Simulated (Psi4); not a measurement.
**Polarizability calculation, with input and output: GeH₃S**

GeH₃S, multiplicity 2, computed with PBE/def2-SVP, UKS (Psi4 1.11).

The geometry comes from this level: PBE0-D4/def2-TZVP.

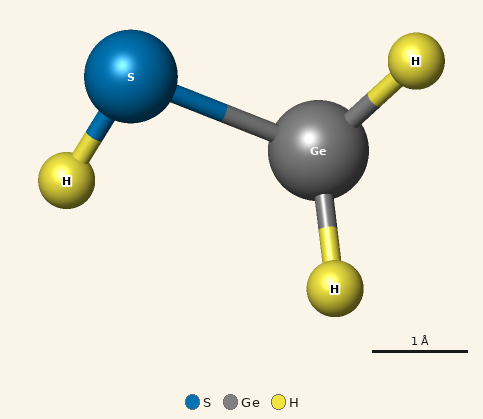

The input geometry (ball-and-stick view, seen on its broad side). Sticks mark near contacts. Bond lengths as drawn: Ge–H 1.55 Å, Ge–S 2.22 Å and H–S 1.34 Å.

Input file (input.inp):
```
memory 1600 MB

molecule geom {
  0 2
  S      1.138600    -0.803200     0.659500
  Ge    -0.389500     0.679300     0.030100
  H      0.246200    -1.778900     0.894600
  H     -1.364100     0.019600    -0.978800
  H      0.418600     1.809400    -0.646900
  symmetry c1
}

set {
  basis def2-SVP
  reference uks
  puream true
  scf_type pk
  dft_radial_points 99
  dft_spherical_points 590
  maxiter 150
}

E, wfn = properties('pbe', properties=['dipole_polarizabilities'], return_wfn=True)
print_variables()
```

Command:
```bash
psi4 -i input.inp -o input.out -n 1
```

What the program printed:
```
Psi4 1.11 release

   => Loading Basis Set <=

    Name: DEF2-SVP
    Role: ORBITAL
    Keyword: BASIS

         ---------------------------------------------------------
                                   SCF
                              UKS Reference
                        1 Threads,   1525 MiB Core
         ---------------------------------------------------------

  ==> Geometry <==

    Molecular point group: c1
    Full point group: C1

    Geometry (in Angstrom), charge = 0, multiplicity = 2:

       Center              X                  Y                   Z               Mass
    ------------   -----------------  -----------------  -----------------  -----------------
         S            1.075190734641    -1.028924568365     0.452242687501    31.972071174400
         GE          -0.452909265359     0.453575431635    -0.177157312499    73.921177761000
         H            0.182790734641    -2.004624568365     0.687342687501     1.007825032230
         H           -1.427509265359    -0.206124568365    -1.186057312499     1.007825032230
         H            0.355190734641     1.583675431635    -0.854157312499     1.007825032230

  Running in c1 symmetry.

  Rotational constants: A =      2.76261  B =      0.14462  C =      0.14008 [cm^-1]
  Rotational constants: A =  82820.83511  B =   4335.70819  C =   4199.49424 [MHz]
  Nuclear repulsion =  162.595028682439732

  Charge       = 0
  Multiplicity = 2
  Electrons    = 51
  Nalpha       = 26
  Nbeta        = 25

  ==> Algorithm <==

  SCF Algorithm Type is PK.
  DIIS enabled.
  MOM disabled.
  Fractional occupation disabled.
  Guess Type is SAD.
  Energy threshold   = 1.00e-06
  Density threshold  = 1.00e-06
  Integral threshold = 1.00e-12

  ==> Primary Basis <==

  Basis Set: DEF2-SVP
    Blend: DEF2-SVP
    Number of shells: 29
    Number of basis functions: 65
    Number of Cartesian functions: 69
    Spherical Harmonics?: true
    Max angular momentum: 2

  ==> DFT Potential <==

   => LibXC <=

    Version 7.1.2

   => Composite Functional: PBE <=

    PBE GGA Exchange-Correlation Functional

    Deriv               =              1
    GGA                 =           TRUE
    Meta                =          FALSE

    Exchange Hybrid     =          FALSE
    MP2 Hybrid          =          FALSE

   => Exchange Functionals <=

    1.0000     XC_GGA_X_PBE

   => Correlation Functionals <=

    1.0000     XC_GGA_C_PBE

   => LibXC Density Thresholds  <==

    XC_GGA_C_PBE:  1.00E-12
    XC_GGA_X_PBE:  1.00E-15

   => Molecular Quadrature <=

    Radial Scheme          =       TREUTLER
    Pruning Scheme         =           NONE
    Nuclear Scheme         =       TREUTLER

    Blocking Scheme        =         OCTREE
    BS radius alpha        =              1
    Pruning alpha          =              1
    Radial Points          =             99
    Spherical Points       =            590
    Total Points           =         276826
    Total Blocks           =           2048
    Max Points             =            256
    Max Functions          =             64
    Weights Tolerance      =       1.00E-15

  ==> Integral Setup <==

  Using in-core PK algorithm.
   Calculation information:
      Number of atoms:                   5
      Number of AO shells:              29
      Number of primitives:             63
      Number of atomic orbitals:        69
      Number of basis functions:        65

      Integral cutoff                 1.00e-12
      Number of threads:                 1

  Performing in-core PK
  Using 4603170 doubles for integral storage.
  We computed 89034 shell quartets total.
  Whereas there are 94830 unique shell quartets.

  ==> DiskJK: Disk-Based J/K Matrices <==

    J tasked:                  Yes
    K tasked:                   No
    wK tasked:                  No
    Memory [MiB]:              731
    Schwarz Cutoff:          1E-12

  Cached 100.0% of DFT collocation blocks in 0.404 [GiB].

  Minimum eigenvalue in the overlap matrix is 1.5113512618E-02.
  Reciprocal condition number of the overlap matrix is 3.8765978189E-03.
    Using symmetric orthogonalization.

  ==> Pre-Iterations <==

  SCF Guess: Superposition of Atomic Densities via on-the-fly atomic UHF (no occupation information).

   -------------------------
    Irrep   Nso     Nmo
   -------------------------
     A         65      65
   -------------------------
    Total      65      65
   -------------------------

  ==> Iterations <==

                        Total Energy        Delta E     RMS |[F,P]|

   @UKS iter SAD: -2472.92903590539390   -2.47293e+03   0.00000e+00
   @UKS iter   1: -2474.35013686915045   -1.42110e+00   3.88885e-02 ADIIS/DIIS
   @UKS iter   2: -2438.91651823105030    3.54336e+01   1.79382e-01 ADIIS
   @UKS iter   3: -2473.84633523690081   -3.49298e+01   4.72423e-02 ADIIS/DIIS
   @UKS iter   4: -2476.00895394369763   -2.16262e+00   6.17350e-03 ADIIS/DIIS
   @UKS iter   5: -2475.95970557033252    4.92484e-02   6.26570e-03 ADIIS/DIIS
   @UKS iter   6: -2476.09002643998019   -1.30321e-01   9.75513e-04 ADIIS/DIIS
   @UKS iter   7: -2476.09390504580688   -3.87861e-03   3.40926e-04 ADIIS/DIIS
   @UKS iter   8: -2476.09420868195502   -3.03636e-04   1.07899e-04 ADIIS/DIIS
   @UKS iter   9: -2476.09424223004271   -3.35481e-05   2.78604e-05 DIIS
   @UKS iter  10: -2476.09424483152407   -2.60148e-06   7.77106e-06 DIIS
   @UKS iter  11: -2476.09424507003496   -2.38511e-07   1.24375e-06 DIIS
   @UKS iter  12: -2476.09424507491167   -4.87671e-09   3.89328e-07 DIIS
  Energy and wave function converged.

  ==> Post-Iterations <==

   Electrons on quadrature grid:
      Nalpha   =   26.0000002183 ; deviation = 2.183e-07
      Nbeta    =   25.0000002176 ; deviation = 2.176e-07
      Ntotal   =   51.0000004358 ; deviation = 4.358e-07

   @Spin Contamination Metric:   1.352469966E-03
   @S^2 Expected:                7.500000000E-01
   @S^2 Observed:                7.513524700E-01
   @S   Expected:                5.000000000E-01
   @S   Observed:                5.000000000E-01

    Orbital Energies [Eh]
    ---------------------

    Alpha Occupied:

       1A   -397.026734     2A    -88.040673     3A    -49.160218
       4A    -43.787781     5A    -43.787008     6A    -43.786294
       7A     -7.685026     8A     -5.980884     9A     -5.712083
      10A     -5.709254    11A     -5.703700    12A     -4.200665
      13A     -4.198069    14A     -4.195962    15A     -1.106209
      16A     -1.104529    17A     -1.102914    18A     -1.102470
      19A     -1.100793    20A     -0.673718    21A     -0.490071
      22A     -0.376107    23A     -0.313706    24A     -0.299991
      25A     -0.251666    26A     -0.177145

    Alpha Virtual:

      27A     -0.020320    28A     -0.007049    29A      0.023704
      30A      0.034613    31A      0.142824    32A      0.237842
      33A      0.259800    34A      0.275706    35A      0.286169
      36A      0.310426    37A      0.356306    38A      0.395607
      39A      0.430714    40A      0.463621    41A      0.466541
      42A      0.551521    43A      0.590188    44A      0.636546
      45A      0.645944    46A      0.724943    47A      0.764444
      48A      0.794839    49A      0.810982    50A      0.966730
      51A      1.049405    52A      1.362600    53A      1.475312
      54A      1.495231    55A      1.513246    56A      1.525649
      57A      1.624778    58A      1.780507    59A      1.832179
      60A      2.116365    61A      2.316271    62A      2.334776
      63A      2.361236    64A      2.505504    65A      2.574323

    Beta Occupied:

       1A   -397.025782     2A    -88.039722     3A    -49.159926
       4A    -43.787049     5A    -43.786191     6A    -43.785931
       7A     -7.684088     8A     -5.979694     9A     -5.711378
      10A     -5.708028    11A     -5.701773    12A     -4.199138
      13A     -4.196093    14A     -4.195242    15A     -1.103889
      16A     -1.101861    17A     -1.100935    18A     -1.099144
      19A     -1.098230    20A     -0.668375    21A     -0.477189
      22A     -0.372021    23A     -0.305465    24A     -0.291063
      25A     -0.239328

    Beta Virtual:

      26A     -0.136160    27A     -0.008679    28A     -0.003187
      29A      0.036370    30A      0.049129    31A      0.156708
      32A      0.243906    33A      0.265970    34A      0.290218
      35A      0.310292    36A      0.331273    37A      0.366362
      38A      0.415344    39A      0.447010    40A      0.474779
      41A      0.483157    42A      0.560181    43A      0.601489
      44A      0.643520    45A      0.654189    46A      0.729684
      47A      0.776047    48A      0.807171    49A      0.824114
      50A      0.971058    51A      1.058634    52A      1.375187
      53A      1.479840    54A      1.501892    55A      1.517333
      56A      1.538367    57A      1.637343    58A      1.793126
      59A      1.845210    60A      2.117483    61A      2.328623
      62A      2.346013    63A      2.378889    64A      2.514764
      65A      2.583479

    Final Occupation by Irrep:
              A
    DOCC [    25 ]
    SOCC [     1 ]
    NA   [    26 ]
    NB   [    25 ]

  @UKS Final Energy: -2476.09424507491167

   => Energetics <=

    Nuclear Repulsion Energy =            162.5950286824397324
    One-Electron Energy =               -3769.6553319408913012
    Two-Electron Energy =                1236.2566777709953385
    DFT Exchange-Correlation Energy =    -105.2906195874554385
    Empirical Dispersion Energy =           0.0000000000000000
    VV10 Nonlocal Energy =                  0.0000000000000000
    Total Energy =                      -2476.0942450749116688

  UHF NO Occupations:
  HONO-2 :   24  A 1.9999049
  HONO-1 :   25  A 1.9995674
  HONO-0 :   26  A 1.0000000
  LUNO+0 :   27  A 0.0004326
  LUNO+1 :   28  A 0.0000951
  LUNO+2 :   29  A 0.0000649
  LUNO+3 :   30  A 0.0000406

Computation Completed

Properties will be evaluated at   0.000000,   0.000000,   0.000000 [a0]

Properties computed using the PBE density matrix

 Multipole Moments:

 ------------------------------------------------------------------------------------
     Multipole            Electronic (a.u.)      Nuclear  (a.u.)        Total (a.u.)
 ------------------------------------------------------------------------------------

 L = 1.  Multiply by 2.5417464519 to convert [e a0] to [Debye]
 Dipole X            :         -3.7861036            3.4401093           -0.3459942
 Dipole Y            :          4.7136240           -4.8669008           -0.1532768
 Dipole Z            :         -0.4393982            0.4043580           -0.0350401
 Magnitude           :                                                    0.3800442

 ------------------------------------------------------------------------------------

         ---------------------------------------------------------
                       CPSCF Linear Response Solver
         ---------------------------------------------------------

   ==> Requested Responses <==

    Dipole polarizabilities

   ==> Coupled-Perturbed UKS Solver <==

    Maxiter             =         100
    Convergence         =   1.000E-06
    Number of equations =           6
   -----------------------------------------------------
     Iter   Residual RMS      Max RMS  Remain  Time [s]
   -----------------------------------------------------
    Guess      3.245e+00    3.501e+00       3         4
        1      1.088e+00    1.242e+00       3         8
        2      4.107e-01    4.458e-01       3        12
        3      1.017e-01    1.080e-01       3        16
        4      2.599e-02    2.726e-02       3        20
        5      8.743e-03    1.145e-02       3        24
        6      2.251e-03    2.797e-03       3        28
        7      8.128e-04    9.884e-04       3        32
        8      1.777e-04    2.212e-04       3        36
        9      5.724e-05    7.781e-05       3        40
       10      1.314e-05    1.604e-05       3        44
       11      4.157e-06    4.963e-06       3        48
       12      9.007e-07    9.913e-07       0        53
   -----------------------------------------------------

    Solver has converged.

   ==> Response Properties <==

    => Dipole polarizabilities <=

              X          Y          Z
    ----- ---------- ---------- ----------
      X     50.20985   -7.80927    6.41907
      Y     -7.80927   53.89477   -7.13937
      Z      6.41907   -7.13938   36.63393

	total time  =         71 seconds =       1.18 minutes

  Variable Map:
  ----------------------------------------------------------------------------
  "CURRENT ENERGY"              =>   -2476.094245074912
  "CURRENT REFERENCE ENERGY"    =>   -2476.094245074912
  "DD SOLVATION ENERGY"         =>       0.000000000000
  "DFT FUNCTIONAL TOTAL ENERGY" =>   -2476.094245074912
  "DFT TOTAL ENERGY"            =>   -2476.094245074912
  "DFT VV10 ENERGY"             =>       0.000000000000
  "DFT XC ENERGY"               =>    -105.290619587455
  "DIPOLE POLARIZABILITY XX"    =>      50.209849303347
  "DIPOLE POLARIZABILITY XY"    =>      -7.809270116802
  "DIPOLE POLARIZABILITY XZ"    =>       6.419069932969
  "DIPOLE POLARIZABILITY YX"    =>      -7.809274678885
  "DIPOLE POLARIZABILITY YY"    =>      53.894768679845
  "DIPOLE POLARIZABILITY YZ"    =>      -7.139366958172
  "DIPOLE POLARIZABILITY ZX"    =>       6.419068483376
  "DIPOLE POLARIZABILITY ZY"    =>      -7.139376128547
  "DIPOLE POLARIZABILITY ZZ"    =>      36.633926174613
  "GRID ELECTRONS ALPHA"        =>      26.000000218257
  "GRID ELECTRONS BETA"         =>      25.000000217575
  "GRID ELECTRONS TOTAL"        =>      51.000000435832
  "NUCLEAR REPULSION ENERGY"    =>     162.595028682440
  "ONE-ELECTRON ENERGY"         =>   -3769.655331940891
  "PCM POLARIZATION ENERGY"     =>       0.000000000000
  "PE ENERGY"                   =>       0.000000000000
  "SCF ITERATION ENERGY"        =>   -2476.094245074912
  "SCF ITERATIONS"              =>      12.000000000000
  "SCF TOTAL ENERGY"            =>   -2476.094245074912
  "TWO-ELECTRON ENERGY"         =>    1236.256677770995
  "XC GRID RADIAL POINTS"       =>      99.000000000000
  "XC GRID SPHERICAL POINTS"    =>     590.000000000000
  "XC GRID TOTAL POINTS"        =>  276826.000000000000

  Array Variable Map:
  ----------------------------------------------------------------------------
  "PBE DIPOLE"                  =>      -0.345994238821 ... -0.035040116902 1 by 3
  "SCF DIPOLE"                  =>      -0.345994238821 ... -0.035040116902 1 by 3
  "SCF TOTAL ENERGIES"          =>   -2472.929035905394 ... -2476.094245074912 1 by 13

    Psi4 run time: 0:01:11.14
```

Key numbers:

| quantity | value |
| --- | --- |
| outcome | converged |
| total energy | −2476.094245 hartree |
| basis functions | 65 |
| ⟨S²⟩ | 0.751 |
| dipole moment | 0.97 D |
| hardware | 1 thread of AMD EPYC (Zen 3), 64 GiB of memory available, shared host |
| wall time | 73 s |
| peak memory | 0.68 GiB |
